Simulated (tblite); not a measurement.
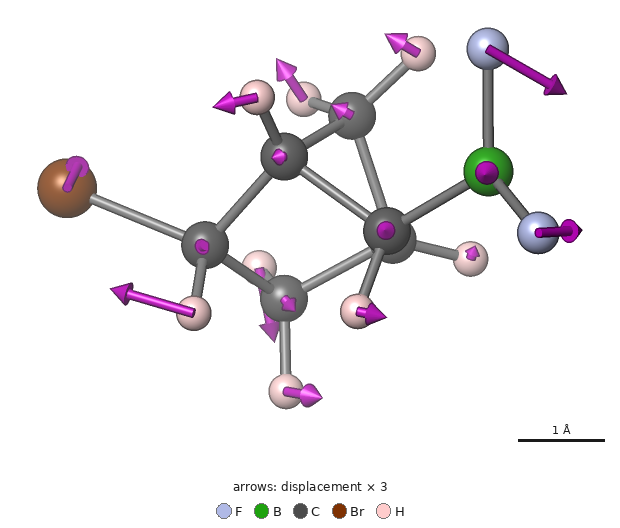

This is a relaxation of C6H8BBrF2. The starting structure is drawn; purple arrows show the displacements, magnified 3 times. The two geometries are superimposed by the best rigid fit.

The picture is a ball-and-stick view, seen from a free direction.

Method: GFN2-xTB geometry optimisation, gas phase in tblite 0.8.0. 

What happened in the run?

Answer. An F atom moves most after the best rigid fit: 0.38 Å. By element the largest moves are F 0.38 Å, H 0.36 Å, Br 0.27 Å, B 0.13 Å, C 0.10 Å. Some distances before and after: B–F 1.470 → 1.318 Å, B–F 1.450 → 1.317 Å, C–C 1.499 → 1.560 Å, Br–C 1.903 → 1.959 Å. Among the angles between lasting bonds that change: Br–C–H 114.7° → 105.0°, C–C–H 104.5° → 113.7°, C–C–H 108.8° → 117.4°. After 47 geometry steps the energy has fallen by 134.7 kJ/mol.

The GFN2-xTB geometry optimisation behind this (18 atoms in its input) took 0.7 s of wall time on one thread of Arm Neoverse N1, with a peak memory of 0.18 GiB. The host was shared with other jobs.
